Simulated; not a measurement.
System: Si2S (slab).

Input

```
crystal:
  lattice:
    - [3.847525473, 0.0, 0.0]
    - [-1.9237627365, 3.3320548013, 0.0]
    - [0.0, 0.0, 17.4707979128]
  atoms:
    - { symbol: Si, position: [0.3333333333, 0.6666666667, 0.2559011864] }
    - { symbol: Si, position: [0.6666666667, 0.3333333333, 0.2289534811] }
    - { symbol: S, position: [0.7777777778, 0.2222222222, 0.350916881], spin: 2.0 }
basis:
  ecutwfc: 420
kpoints:
  mp_grid: { grid: [9, 9, 1] }
hamiltonian:
  xc: pbe
  pseudopotentials: { kind: paw, paw: { folder: soft_1 } }
  dispersion: d3bj
scf:
  occupations: { method: gaussian, width: 0.1 }
output:
  forces: true
  eigenvalues: true
  populations: true
  write_density: true
  write_potential: true
  elf: true
  volumetric_format: npy
magnetization:
  spin_polarized: true
efield:
  axis: 3
  dipole_correction: true
  ramp_width: 0.04
```

Run with:

```sh
dft run input.yaml --threads 1 --pin off --max-ram 3072MiB --backend cpu --events-out ev --progress --plain --runs-dir out
```

A point of a scan over the structure, not its minimum; not relaxed (largest force 0.8 eV/Å); PAW files of the earlier set (soft_1); the program warned that a starting moment wasn't kept; spin-polarised, but the moments vanished.

All numbers below come from an electronic-structure code, DFT PBE+D3(BJ), scalar-relativistic, plane waves, PAW.

What will maps of the valence pseudo-density and electron localisation function show?

Si–S (2.26 Å): the density is about 0.63 e/Å³ at the midpoint; the ELF peaks at about 0.80 between the atoms.
Si–Si (2.27 Å): the density is about 0.64 e/Å³ at the midpoint; the ELF peaks at about 0.95 between the atoms.

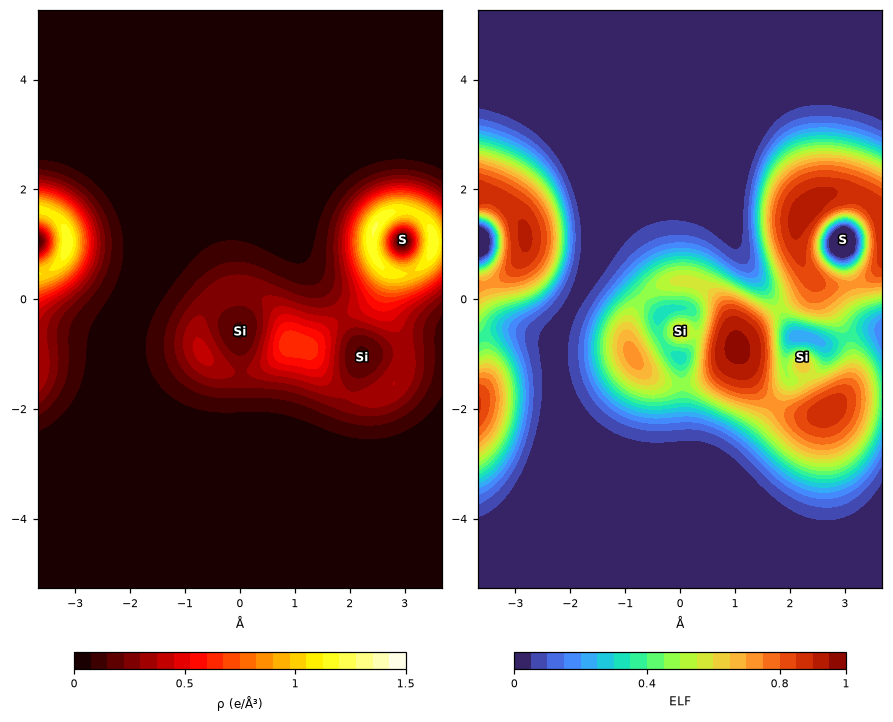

Computed valence pseudo-density and electron localisation function on the (110) plane of the calculation cell, a cut from vacuum to vacuum, in this order. 

In a PAW calculation such maps are meaningful between the atoms, not at the nuclei.

Run time: the PBE+D3(BJ) single point behind this (3 atoms in its input) took 40 s (wall time) on one thread of Intel Xeon Platinum 8259CL (Skylake/Cascade Lake), with a peak memory of 0.51 GiB. The host was shared, and the program was a development build.
